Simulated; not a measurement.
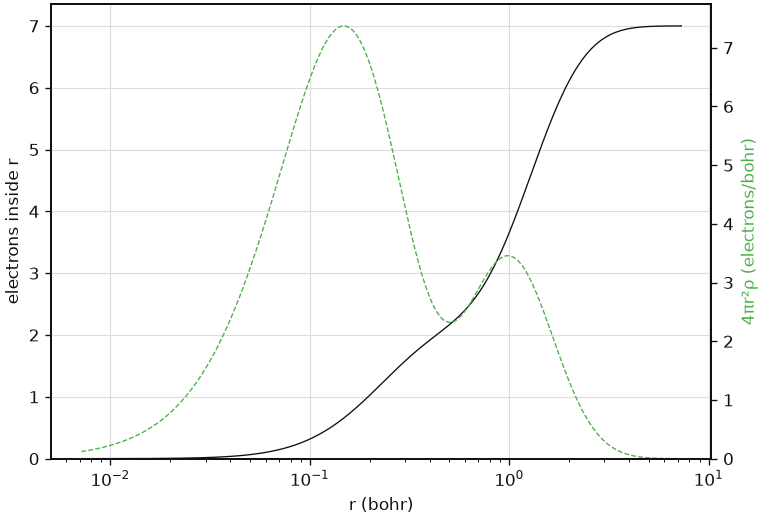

System: a free N atom, configuration [He] 2s2 2p3 (high spin). Method: non-relativistic Kohn-Sham, exchange-only PBE, spin-polarised, spherical densities, point nucleus; computed with the in-house radial solver.

The plot shows the number of electrons inside radius r (solid) and the radial density 4πr²ρ (dashed).

### What does the plot show?

The count levels off at 7 electrons. Half of them lie within 0.955 bohr, 90 % within 2.16 bohr and 99 % within 3.67 bohr. The radial density has a minimum at 0.504 bohr, where the count stands at 2.2; this parts the shells that the density resolves.

Timing: the run behind this took 0.08 s of wall time on one thread of Arm Neoverse V2. The host was shared with other jobs, which can slow a run.
